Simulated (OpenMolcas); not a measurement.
## Single-point calculation of C$_{2}$H$_{4}$F$_{2}$ (charge +1) (part 1 of 3)

- system: C$_{2}$H$_{4}$F$_{2}$, charge +1, multiplicity 2
- method: CASPT2/ANO-XS-VDZ, DKH2 (OpenMolcas 26.06)

The run did not end well. The geometry is that of the parent species in another charge or spin state. The geometry comes from this level: PBE0-D4/def2-TZVP.

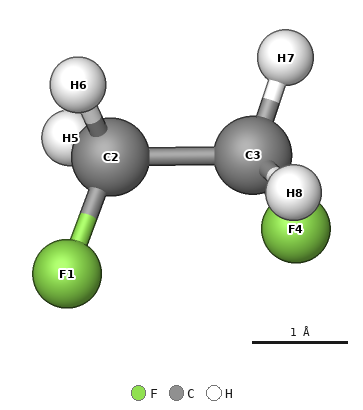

**Figure 1.** The structure (ball-and-stick view, seen at a tilt; atoms are numbered from 1 in the order of the input).

What the run reported

```tsv
quantity	value
outcome	not converged
basis functions	44
hardware	1 thread of Arm Neoverse V1, 24 GiB of memory available, shared host
wall time	9 s
peak memory	0.083 GiB
```

What went wrong

The run did not converge. Its last values are not results.

Input file
```
&gateway
  coord
  8
  angstrom
  F       -1.312370       0.775570       0.874010
  C       -0.115750       0.716060       0.193200
  C        0.217900      -0.696080      -0.177380
  F       -0.618130      -1.153280      -1.172850
  H       -0.201180       1.337840      -0.702830
  H        0.670250       1.117960       0.841860
  H        1.248900      -0.742470      -0.544780
  H        0.110390      -1.355610       0.688780
  basis = ANO-XS-VDZ
  group = NoSym
  ricd

&seward
  relativistic = R02E00

&rasscf
  fileorb = $CurrDir/step2.RasOrb
  spin = 2
  nactel = 1 0 0
  inactive = 16
  ras2 = 2
  orblisting = Nothing
  orbappear = Compact

&caspt2
  imaginary = 0.2
```

Command:
```bash
export MOLCAS_MEM=1860
pymolcas step4.input > step4.log
```

The program's output
```
--- Start Module: gateway ---

                                              &GATEWAY

                       available to each process: 1.9 GB of memory, 1 thread

++    Symmetry information:
      ---------------------

                    Character Table for C1

                             E
                    a        1  x, y, xy, Rz, z, xz, Ry, yz, Rx, I
--

++    Basis set information:
      ----------------------

      Basis set label: F.ANO-XS...3S2P.

      Electronic valence basis set:
      ------------------
      Associated Effective Charge   9.000000 au
      Associated Actual Charge      9.000000 au
      Nuclear Model: Finite nucleus - Gaussian distribution
        Gaussian exponent, Xi/bohr**(-2):  5.35469E+08

      Shell  nPrim  nBasis  Cartesian Spherical Contaminant
         s       8       3        X
         p       4       2        X

      Basis set label: C.ANO-XS...3S2P.

      Electronic valence basis set:
      ------------------
      Associated Effective Charge   6.000000 au
      Associated Actual Charge      6.000000 au
      Nuclear Model: Finite nucleus - Gaussian distribution
        Gaussian exponent, Xi/bohr**(-2):  6.80775E+08

      Shell  nPrim  nBasis  Cartesian Spherical Contaminant
         s       8       3        X
         p       4       2        X

      Basis set label: F.ANO-XS...3S2P.

      Electronic valence basis set:
      ------------------
      Associated Effective Charge   9.000000 au
      Associated Actual Charge      9.000000 au
      Nuclear Model: Finite nucleus - Gaussian distribution
        Gaussian exponent, Xi/bohr**(-2):  5.35469E+08

      Shell  nPrim  nBasis  Cartesian Spherical Contaminant
         s       8       3        X
         p       4       2        X

      Basis set label: H.ANO-XS...2S.

      Electronic valence basis set:
      ------------------
      Associated Effective Charge   1.000000 au
      Associated Actual Charge      1.000000 au
      Nuclear Model: Finite nucleus - Gaussian distribution
        Gaussian exponent, Xi/bohr**(-2):  2.12482E+09

      Shell  nPrim  nBasis  Cartesian Spherical Contaminant
         s       4       2        X
--

++    Molecular structure info:
      -------------------------

                    ************************************************
                    **** Cartesian Coordinates / bohr, angstrom ****
                    ************************************************

     Center  Label                x              y              z                     x              y              z
        1      F1              -2.480020       1.465615       1.651640             -1.312370       0.775570       0.874010
        2      C2              -0.218736       1.353157       0.365095             -0.115750       0.716060       0.193200
        3      C3               0.411771      -1.315401      -0.335200              0.217900      -0.696080      -0.177380
        4      F4              -1.168096      -2.179383      -2.216365             -0.618130      -1.153280      -1.172850
        5      H5              -0.380175       2.528151      -1.328156             -0.201180       1.337840      -0.702830
        6      H6               1.266589       2.112638       1.590885              0.670250       1.117960       0.841860
        7      H7               2.360079      -1.403065      -1.029485              1.248900      -0.742470      -0.544780
        8      H8               0.208607      -2.561732       1.301606              0.110390      -1.355610       0.688780

                    ***************************************
                    *    InterNuclear Distances / bohr    *
                    ***************************************

               1 F1            2 C2            3 C3            4 F4            5 H5            6 H6
    1 F1       0.000000
    2 C2       2.604083        0.000000
    3 C3       4.477056        2.830045        0.000000
    4 F4       5.474360        4.477060        2.604080        0.000000
    5 H5       3.797040        2.067311        4.047966        4.854958        0.000000
    6 H6       3.802553        2.070160        4.023924        6.232519        3.377171        0.000000
    7 H7       6.232520        4.023916        2.070174        3.802549        4.801318        4.519096
    8 H8       4.854972        4.047966        2.067305        3.797054        5.759272        4.801327

               7 H7            8 H8
    7 H7       0.000000
    8 H8       3.377177        0.000000

                    *******************************************
                    *    InterNuclear Distances / angstrom    *
                    *******************************************

               1 F1            2 C2            3 C3            4 F4            5 H5            6 H6
    1 F1       0.000000
    2 C2       1.378021        0.000000
    3 C3       2.369156        1.497595        0.000000
    4 F4       2.896907        2.369158        1.378020        0.000000
    5 H5       2.009307        1.093974        2.142092        2.569133        0.000000
    6 H6       2.012224        1.095481        2.129369        3.298107        1.787122        0.000000
    7 H7       3.298108        2.129365        1.095489        2.012222        2.540748        2.391403
    8 H8       2.569141        2.142091        1.093970        2.009315        3.047676        2.540753

               7 H7            8 H8
    7 H7       0.000000
    8 H8       1.787125        0.000000

                    **************************************
                    *    Valence Bond Angles / degree    *
                    **************************************
                          Atom centers                 Phi
                      1 F1       2 C2       3 C3       110.88
                      1 F1       2 C2       5 H5       108.20
                      1 F1       2 C2       6 H6       108.34
                      3 C3       2 C2       5 H5       110.53
                      3 C3       2 C2       6 H6       109.43
                      5 H5       2 C2       6 H6       109.42
                      2 C2       3 C3       4 F4       110.88
                      2 C2       3 C3       7 H7       109.43
                      2 C2       3 C3       8 H8       110.53
                      4 F4       3 C3       7 H7       108.34
                      4 F4       3 C3       8 H8       108.20
                      7 H7       3 C3       8 H8       109.42

           ***************************************************************
           *              Valence Dihedral Angles / degree               *
           ***************************************************************
                    Atom centers                       Phi1     Phi2     Theta
           1 F1       2 C2       3 C3       4 F4        110.88   110.88    71.11
           1 F1       2 C2       3 C3       7 H7        110.88   109.43  -169.44
           1 F1       2 C2       3 C3       8 H8        110.88   110.53   -48.88
           5 H5       2 C2       3 C3       7 H7        110.53   109.43    70.57
           5 H5       2 C2       3 C3       8 H8        110.53   110.53  -168.86
           6 H6       2 C2       3 C3       7 H7        109.43   109.43   -49.99
           6 H6       2 C2       3 C3       8 H8        109.43   110.53    70.57
           4 F4       3 C3       2 C2       5 H5        110.88   110.53   -48.88
           4 F4       3 C3       2 C2       6 H6        110.88   109.43  -169.44
--

            Nuclear Potential Energy            128.13463203 au

--- Stop Module: gateway /rc=_RC_ALL_IS_WELL_ ---

--- Start Module: seward ---

                                              &SEWARD

                       available to each process: 1.9 GB of memory, 1 thread

               SEWARD will generate:
                  Multipole Moment integrals up to order  2
                  Kinetic Energy integrals
                  Nuclear Attraction integrals (finite nuclei - Gaussian type)
                  One-Electron Hamiltonian integrals
                  Velocity integrals
                  Relativistic Douglas-Kroll-Hess integrals:
                    - Parametrization         : EXP
                    - DKH order of Hamiltonian: 2
                    - DKH order of Properties : 0
                         - multipole moment operators
                         - electric potential operators
                         - contact operators
                  Orbital angular momentum around ( -0.9619  -0.1882  -0.1489 )
                  Velocity quadrupole around ( -0.9619  -0.1882  -0.1489 )
                  RI decomposed two-electron repulsion integrals stored Cholesky style
                   - acCD auxiliary basis
                   - CD Threshold:   1.00E-04

                   Integrals are discarded if absolute value <: 1.00E-14
                   Integral cutoff threshold is set to       <: 1.00E-16

            Nuclear Potential Energy            128.13463203 au

      Basis set specifications :
      Symmetry species         a
      Basis functions           44

--- Stop Module: seward /rc=_RC_ALL_IS_WELL_ ---

--- Start Module: rasscf ---

                                              &RASSCF

                       available to each process: 1.9 GB of memory, 1 thread

      Header of the ONEINT file:
      --------------------------

      OrdInt status: non-squared

      Cartesian coordinates in angstrom:
      -----------------------------------------------------
      No.  Label        X            Y            Z
      -----------------------------------------------------
       1   F1        -1.31237000   0.77557000   0.87401000
       2   C2        -0.11575000   0.71606000   0.19320000
       3   C3         0.21790000  -0.69608000  -0.17738000
       4   F4        -0.61813000  -1.15328000  -1.17285000
       5   H5        -0.20118000   1.33784000  -0.70283000
       6   H6         0.67025000   1.11796000   0.84186000
       7   H7         1.24890000  -0.74247000  -0.54478000
       8   H8         0.11039000  -1.35561000   0.68878000
      -----------------------------------------------------
      Nuclear repulsion energy =  128.13463203

++    Wave function specifications:
      -----------------------------

      Number of closed shell electrons          32
      Number of electrons in active shells       1
      Max number of holes in RAS1 space          0
      Max nr of electrons in RAS3 space          0
      Number of inactive orbitals               16
      Number of active orbitals                  2
      Number of secondary orbitals              26
      Spin quantum number                      0.5
      State symmetry                             1
--

++    Orbital specifications:
      -----------------------

      Symmetry species                           1
                                                 a
      Frozen orbitals                            0
      Inactive orbitals                         16
      Active orbitals                            2
      RAS1 orbitals                              0
      RAS2 orbitals                              2
      RAS3 orbitals                              0
      Secondary orbitals                        26
      Deleted orbitals                           0
      Number of basis functions                 44
--

++    CI expansion specifications:
      ----------------------------

      Number of CSFs                             2
      Number of determinants                     2
      Number of root(s) required                 1
      Root chosen for geometry opt.              1
      CI root used                               1

      highest root included in the CI            1
      max. size of the explicit Hamiltonian      2
--

++    Optimization specifications:
      ----------------------------

      RASSCF algorithm: LK RI/DF
      Maximum number of macro iterations       200
      Maximum number of SX iterations          100
      Threshold for RASSCF energy            1.000E-08
      Threshold for max MO rotation          1.000E-01
      Threshold for max BLB element          1.000E-04
      Level shift parameter                  5.000E-01
      Make Quasi-Newton update
--

      The MO-coefficients are taken from the file:
      step2.RasOrb
      Title: RASSCF average (pseudo-natural) orbitals

      Total molecular charge    1.00

      ************************************************************************************************************************
      *                                            Wave function control section                                             *
      ************************************************************************************************************************

                                         RASSCF iterations: Energy and convergence statistics
                                         ----------------------------------------------------
```
